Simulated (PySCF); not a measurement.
# CH₈BOP: NMR shifts at several levels of theory, part 2 of 2

PySCF 2.14.0. Atoms count from 0. Earlier steps stand in the parts before.

## Step 9: NMR shieldings: KT2/pcSseg-2

The job: settings as JSON, then the geometry in Å.

```
{"job": {"kind": "nmr", "xc": "KT2", "basis": "pcSseg-2", "pop": false}, "charge": 0, "multiplicity": 1}
C     -2.027128     0.594204     0.375636
O     -0.641324     0.697164     0.352777
B      0.061177    -0.542882     0.295908
P      1.993660    -0.085656     0.339577
H     -2.426281     0.099322    -0.533198
H     -2.390300     0.015960     1.249592
H     -2.466692     1.603527     0.430747
H      0.020025    -1.183923    -0.760390
H     -0.002506    -1.286055     1.282113
H      2.535718     0.578886     1.468056
H      2.830858    -1.223382     0.279311
H      2.552332     0.704379    -0.696087
```

Method: GIAO KT2/pcSseg-2 NMR shielding, non-relativistic, gas phase.

The program printed:

```text
coarse grid: 9848 points
cycle   1  E = -489.3234134879  dE =  2.143e-01  |g| = 8.141e-01  |ddm| = 2.114e+00
cycle   2  E = -485.7657964593  dE =  3.558e+00  |g| = 3.249e+00  |ddm| = 1.155e+01
cycle   3  E = -489.4572630933  dE = -3.691e+00  |g| = 2.303e-01  |ddm| = 1.149e+01
cycle   4  E = -489.4672107604  dE = -9.948e-03  |g| = 1.432e-01  |ddm| = 4.240e-01
cycle   5  E = -489.4726313751  dE = -5.421e-03  |g| = 3.472e-02  |ddm| = 1.524e-01
cycle   6  E = -489.4729593665  dE = -3.280e-04  |g| = 9.038e-03  |ddm| = 4.505e-02
cycle   7  E = -489.4729780736  dE = -1.871e-05  |g| = 3.118e-03  |ddm| = 9.527e-03
cycle   8  E = -489.4729804287  dE = -2.355e-06  |g| = 7.303e-04  |ddm| = 2.929e-03
final grid: 88528 points
cycle   9  E = -489.5000421173  dE = -2.769e-04  |g| = 1.187e-02  |ddm| = 8.743e-02
cycle  10  E = -489.5000286854  dE =  1.343e-05  |g| = 1.110e-02  |ddm| = 1.764e-02
cycle  11  E = -489.5000565811  dE = -2.790e-05  |g| = 2.881e-03  |ddm| = 1.401e-02
cycle  12  E = -489.5000590754  dE = -2.494e-06  |g| = 3.439e-04  |ddm| = 3.565e-03
cycle  13  E = -489.5000590889  dE = -1.345e-08  |g| = 2.429e-04  |ddm| = 5.129e-04
cycle  14  E = -489.5000590993  dE = -1.039e-08  |g| = 5.618e-05  |ddm| = 2.392e-04
cycle  15  E = -489.5000591000  dE = -7.494e-10  |g| = 8.841e-06  |ddm| = 5.594e-05
converged SCF energy = -489.5000591000

GIAO shielding tensors (ppm)
atom      isotropic    diamagn.    paramagn.     s11        s22        s33       span
  0 C      121.565     235.716    -114.151     88.974     92.907    182.813     93.839
  1 O      332.958     391.635     -58.677    294.334    342.525    362.016     67.682
  2 B      113.534     188.237     -74.704     93.154     97.598    149.849     56.694
  3 P      479.543     970.117    -490.573    439.120    478.631    520.879     81.759
  4 H       27.791      28.433      -0.642     24.293     25.527     33.552      9.258
  5 H       27.810      27.902      -0.092     24.332     25.593     33.504      9.172
  6 H       27.475      27.665      -0.190     23.816     25.077     33.530      9.714
  7 H       27.405      28.987      -1.582     24.385     27.610     30.220      5.836
  8 H       27.423      28.510      -1.087     24.470     27.639     30.160      5.690
  9 H       27.072      28.440      -1.367     23.596     24.252     33.368      9.772
 10 H       27.339      28.361      -1.022     24.224     24.529     33.265      9.041
 11 H       27.075      28.905      -1.830     23.642     24.239     33.343      9.701
```

Wall time 36 s (1 thread of Arm Neoverse V1, shared host); peak memory 0.84 GiB.

In short: δ C0 60.7, O1 -8.6, B2 -15.2, P3 -166.4, H9 4.02, H7 3.76 ppm (means over like atoms).

## Step 10: Nuclear shieldings: KT3/pcSseg-2

Settings changed since step 9:

```diff
@@ -1,2 +1,2 @@
-{"job": {"kind": "nmr", "xc": "KT2", "basis": "pcSseg-2", "pop": false}, "charge": 0, "multiplicity": 1}
+{"job": {"kind": "nmr", "xc": "KT3", "basis": "pcSseg-2", "pop": false}, "charge": 0, "multiplicity": 1}
 C     -2.027128     0.594204     0.375636
```

Method: GIAO KT3/pcSseg-2 NMR shielding, non-relativistic, gas phase.

The program printed:

```text
coarse grid: 9848 points
cycle   1  E = -488.9222990896  dE =  1.950e-01  |g| = 8.098e-01  |ddm| = 2.124e+00
cycle   2  E = -485.0640790329  dE =  3.858e+00  |g| = 3.352e+00  |ddm| = 1.433e+01
cycle   3  E = -489.0593760876  dE = -3.995e+00  |g| = 2.131e-01  |ddm| = 1.428e+01
cycle   4  E = -489.0682471875  dE = -8.871e-03  |g| = 1.291e-01  |ddm| = 4.012e-01
cycle   5  E = -489.0726835054  dE = -4.436e-03  |g| = 3.367e-02  |ddm| = 1.413e-01
cycle   6  E = -489.0730085453  dE = -3.250e-04  |g| = 7.691e-03  |ddm| = 4.496e-02
cycle   7  E = -489.0730222404  dE = -1.370e-05  |g| = 2.819e-03  |ddm| = 8.961e-03
cycle   8  E = -489.0730241578  dE = -1.917e-06  |g| = 6.804e-04  |ddm| = 2.590e-03
final grid: 88528 points
cycle   9  E = -489.0971103730  dE = -2.727e-04  |g| = 1.071e-02  |ddm| = 7.001e-02
cycle  10  E = -489.0970839017  dE =  2.647e-05  |g| = 1.482e-02  |ddm| = 1.704e-02
cycle  11  E = -489.0971195601  dE = -3.566e-05  |g| = 4.025e-03  |ddm| = 1.506e-02
cycle  12  E = -489.0971223980  dE = -2.838e-06  |g| = 5.976e-04  |ddm| = 4.208e-03
cycle  13  E = -489.0971225060  dE = -1.080e-07  |g| = 1.209e-04  |ddm| = 9.198e-04
cycle  14  E = -489.0971225099  dE = -3.968e-09  |g| = 4.326e-05  |ddm| = 1.972e-04
cycle  15  E = -489.0971225105  dE = -6.039e-10  |g| = 3.659e-06  |ddm| = 5.257e-05
converged SCF energy = -489.0971225105

GIAO shielding tensors (ppm)
atom      isotropic    diamagn.    paramagn.     s11        s22        s33       span
  0 C      121.323     236.160    -114.837     89.608     93.657    180.705     91.097
  1 O      329.194     394.107     -64.913    292.412    337.229    357.941     65.528
  2 B      113.306     188.920     -75.614     93.755     98.099    148.063     54.308
  3 P      473.602     969.233    -495.631    432.921    471.318    516.569     83.648
  4 H       28.007      28.580      -0.573     24.565     25.745     33.711      9.146
  5 H       28.024      27.878       0.146     24.601     25.807     33.664      9.063
  6 H       27.709      27.610       0.099     24.088     25.347     33.693      9.605
  7 H       27.723      29.669      -1.945     24.733     27.942     30.495      5.763
  8 H       27.741      29.067      -1.326     24.813     27.972     30.439      5.626
  9 H       27.292      28.628      -1.335     23.899     24.541     33.438      9.539
 10 H       27.562      28.522      -0.960     24.490     24.821     33.374      8.884
 11 H       27.295      29.135      -1.840     23.943     24.529     33.413      9.470
```

Wall time 36 s (1 thread of Arm Neoverse V1, shared host); peak memory 0.84 GiB.

Key values: δ C0 60.0, O1 -5.4, B2 -14.7, P3 -152.0, H9 3.97, H7 3.62 ppm (means over like atoms).

## Step 11: Shielding tensors: B97-D/pcSseg-2

Settings changed since step 10:

```diff
@@ -1,2 +1,2 @@
-{"job": {"kind": "nmr", "xc": "KT3", "basis": "pcSseg-2", "pop": false}, "charge": 0, "multiplicity": 1}
+{"job": {"kind": "nmr", "xc": "B97-D", "basis": "pcSseg-2", "pop": false}, "charge": 0, "multiplicity": 1}
 C     -2.027128     0.594204     0.375636
```

With the program's defaults for keys left out, this is: GIAO B97-D/pcSseg-2 NMR shielding, non-relativistic, gas phase.

The program printed:

```text
coarse grid: 9848 points
cycle   1  E = -484.1742777881  dE =  1.777e-01  |g| = 8.087e-01  |ddm| = 2.173e+00
cycle   2  E = -480.5340584008  dE =  3.640e+00  |g| = 3.298e+00  |ddm| = 1.242e+01
cycle   3  E = -484.3068618391  dE = -3.773e+00  |g| = 2.050e-01  |ddm| = 1.236e+01
cycle   4  E = -484.3151520757  dE = -8.290e-03  |g| = 1.278e-01  |ddm| = 3.917e-01
cycle   5  E = -484.3193135705  dE = -4.161e-03  |g| = 3.815e-02  |ddm| = 1.389e-01
cycle   6  E = -484.3197214467  dE = -4.079e-04  |g| = 8.147e-03  |ddm| = 4.789e-02
cycle   7  E = -484.3197362139  dE = -1.477e-05  |g| = 3.094e-03  |ddm| = 9.165e-03
cycle   8  E = -484.3197383595  dE = -2.146e-06  |g| = 7.033e-04  |ddm| = 2.550e-03
final grid: 88528 points
cycle   9  E = -484.3247572073  dE = -1.306e-04  |g| = 6.312e-03  |ddm| = 4.679e-02
cycle  10  E = -484.3247476170  dE =  9.590e-06  |g| = 8.992e-03  |ddm| = 1.058e-02
cycle  11  E = -484.3247623331  dE = -1.472e-05  |g| = 2.295e-03  |ddm| = 8.515e-03
cycle  12  E = -484.3247631254  dE = -7.923e-07  |g| = 7.387e-04  |ddm| = 2.349e-03
cycle  13  E = -484.3247632514  dE = -1.260e-07  |g| = 6.238e-05  |ddm| = 6.394e-04
cycle  14  E = -484.3247632521  dE = -6.239e-10  |g| = 4.677e-05  |ddm| = 1.036e-04
cycle  15  E = -484.3247632526  dE = -5.438e-10  |g| = 5.940e-06  |ddm| = 4.071e-05
converged SCF energy = -484.3247632526

GIAO shielding tensors (ppm)
atom      isotropic    diamagn.    paramagn.     s11        s22        s33       span
  0 C      117.914     236.939    -119.024     85.765     90.078    177.900     92.135
  1 O      332.677     395.313     -62.636    294.790    342.244    360.997     66.207
  2 B      110.695     187.549     -76.854     91.217     95.269    145.598     54.381
  3 P      444.704     968.250    -523.545    401.063    442.528    490.523     89.461
  4 H       27.979      28.498      -0.520     24.541     25.730     33.665      9.124
  5 H       27.995      27.954       0.041     24.577     25.791     33.618      9.041
  6 H       27.689      27.886      -0.196     24.079     25.350     33.640      9.561
  7 H       27.746      29.599      -1.853     24.781     27.997     30.458      5.677
  8 H       27.764      29.183      -1.420     24.859     28.026     30.406      5.547
  9 H       27.266      28.721      -1.455     23.942     24.580     33.276      9.334
 10 H       27.547      28.643      -1.096     24.534     24.866     33.241      8.706
 11 H       27.268      29.177      -1.909     23.985     24.568     33.252      9.267
```

Run time: 36 s. Hardware: 1 thread of Arm Neoverse V1, shared host; peak memory 0.84 GiB.

Key values: δ C0 61.1, O1 -7.5, B2 -14.3, P3 -150.1, H9 4.04, H7 3.64 ppm (means over like atoms).

## Step 12: Nuclear shieldings: B3LYP/pcSseg-2

Settings changed since step 11:

```diff
@@ -1,2 +1,2 @@
-{"job": {"kind": "nmr", "xc": "B97-D", "basis": "pcSseg-2", "pop": false}, "charge": 0, "multiplicity": 1}
+{"job": {"kind": "nmr", "xc": "B3LYP", "basis": "pcSseg-2", "pop": false}, "charge": 0, "multiplicity": 1}
 C     -2.027128     0.594204     0.375636
```

Level: GIAO B3LYP/pcSseg-2 NMR shielding, non-relativistic, gas phase.

The program printed:

```text
coarse grid: 9848 points
cycle   1  E = -484.3279896427  dE =  1.974e-01  |g| = 7.388e-01  |ddm| = 2.139e+00
cycle   2  E = -484.0233878050  dE =  3.046e-01  |g| = 1.420e+00  |ddm| = 3.377e+00
cycle   3  E = -484.4412264405  dE = -4.178e-01  |g| = 1.033e-01  |ddm| = 2.897e+00
cycle   4  E = -484.4426330674  dE = -1.407e-03  |g| = 5.752e-02  |ddm| = 1.274e-01
cycle   5  E = -484.4435766343  dE = -9.436e-04  |g| = 8.885e-03  |ddm| = 6.225e-02
cycle   6  E = -484.4435948598  dE = -1.823e-05  |g| = 1.223e-03  |ddm| = 9.805e-03
cycle   7  E = -484.4435951652  dE = -3.054e-07  |g| = 5.825e-04  |ddm| = 1.440e-03
final grid: 88528 points
cycle   8  E = -484.4487198189  dE = -5.986e-05  |g| = 3.445e-03  |ddm| = 3.045e-02
cycle   9  E = -484.4487184614  dE =  1.358e-06  |g| = 4.166e-03  |ddm| = 5.689e-03
cycle  10  E = -484.4487223066  dE = -3.845e-06  |g| = 6.057e-04  |ddm| = 3.377e-03
cycle  11  E = -484.4487223452  dE = -3.859e-08  |g| = 3.718e-04  |ddm| = 6.837e-04
cycle  12  E = -484.4487223697  dE = -2.449e-08  |g| = 3.671e-05  |ddm| = 2.101e-04
cycle  13  E = -484.4487223699  dE = -2.303e-10  |g| = 8.350e-06  |ddm| = 3.221e-05
converged SCF energy = -484.4487223699

GIAO shielding tensors (ppm)
atom      isotropic    diamagn.    paramagn.     s11        s22        s33       span
  0 C      118.795     233.595    -114.799     87.133     91.025    178.228     91.095
  1 O      339.150     394.251     -55.101    299.959    348.214    369.277     69.318
  2 B      110.661     185.131     -74.470     91.685     95.505    144.792     53.107
  3 P      435.248     966.469    -531.221    390.384    431.552    483.809     93.425
  4 H       28.076      28.340      -0.264     24.632     25.842     33.755      9.122
  5 H       28.093      27.995       0.098     24.669     25.900     33.709      9.040
  6 H       27.745      28.097      -0.351     24.037     25.461     33.738      9.700
  7 H       27.900      29.228      -1.328     24.920     28.190     30.590      5.669
  8 H       27.916      28.942      -1.026     24.992     28.218     30.539      5.548
  9 H       27.344      28.627      -1.282     24.087     24.546     33.400      9.312
 10 H       27.598      28.580      -0.982     24.523     24.790     33.482      8.959
 11 H       27.344      29.025      -1.681     24.120     24.535     33.376      9.257
```

It took 24 s on 1 thread of Arm Neoverse V1, shared host; peak memory 1.1 GiB.

In short: δ C0 60.4, O1 -13.3, B2 -14.3, P3 -151.9, H9 3.96, H7 3.48 ppm (means over like atoms).

## Step 13: Run by run: NMR shifts

Shifts (ppm), means over like atoms, with basis size and wall time:

| run | C0 | H9 | H4 | H7 | O1 | B2 | P3 | functions | time |
| --- | --- | --- | --- | --- | --- | --- | --- | --- | --- |
| HF/pcSseg-2 | 53.4 | 3.88 | 3.07 | 2.93 | -44.4 | -11.4 | -124.9 | 263 | 13 s |
| LDA/pcSseg-2 | 62.9 | 4.17 | 3.58 | 3.90 | -6.6 | -17.4 | -186.5 | 263 | 29 s |
| PBE/pcSseg-2 | 62.1 | 4.08 | 3.53 | 3.78 | -5.2 | -16.8 | -167.0 | 263 | 35 s |
| BLYP/pcSseg-2 | 62.4 | 4.01 | 3.58 | 3.68 | -0.8 | -14.9 | -155.2 | 263 | 34 s |
| BP86/pcSseg-2 | 62.1 | 4.07 | 3.51 | 3.76 | -8.3 | -16.3 | -164.1 | 263 | 36 s |
| OPBE/pcSseg-2 | 60.3 | 4.10 | 3.41 | 3.74 | -8.8 | -17.2 | -161.9 | 263 | 36 s |
| KT2/pcSseg-2 | 60.7 | 4.02 | 3.49 | 3.76 | -8.6 | -15.2 | -166.4 | 263 | 36 s |
| KT3/pcSseg-2 | 60.0 | 3.97 | 3.44 | 3.62 | -5.4 | -14.7 | -152.0 | 263 | 36 s |
| B97-D/pcSseg-2 | 61.1 | 4.04 | 3.51 | 3.64 | -7.5 | -14.3 | -150.1 | 263 | 36 s |
| B3LYP/pcSseg-2 | 60.4 | 3.96 | 3.42 | 3.48 | -13.3 | -14.3 | -151.9 | 263 | 24 s |

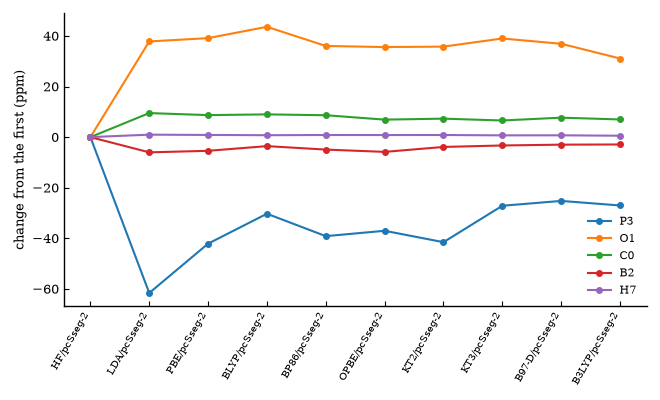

How five of the tabulated atoms move from run to run.

## Step 14: Results

This closing draws on all 2 parts.

| quantity | value |
| --- | --- |
| rotational constants (main isotopes) | 22.76, 2.30, 2.20 GHz |
| 13C shifts against TMS (HF/pcSseg-2) | 53.4 ppm |
| 1H shifts against TMS (HF/pcSseg-2, means over atoms taken as alike) | 3.88, 3.07, 2.93 ppm |
| 17O shifts against H2O (HF/pcSseg-2) | -44.4 ppm |
| 11B shifts against BF3·OEt2 (HF/pcSseg-2) | -11.4 ppm |
| 31P shifts against H3PO4 (HF/pcSseg-2) | -124.9 ppm |
| range of the shift of P3 | -186.5 to -124.9 ppm |

What this shows: Single values in the summary come from the first run of each kind that ended normally (HF/pcSseg-2), which need not be the best level. The optimisation took 8 steps and gained 0.477 eV; among the close pairs (by a distance rule), O1–B2 changed most, from 1.486 to 1.426 Å. No frequency check was run at this level, so the end point may be a saddle. At HF/pcSseg-2: Shielding is most anisotropic at P3 (span 95 ppm, paramagnetic term -494 ppm). In ppm, P3 moves most: its shift spreads over 61.6 ppm, from -186.5 (LDA/pcSseg-2) to -124.9 (HF/pcSseg-2).
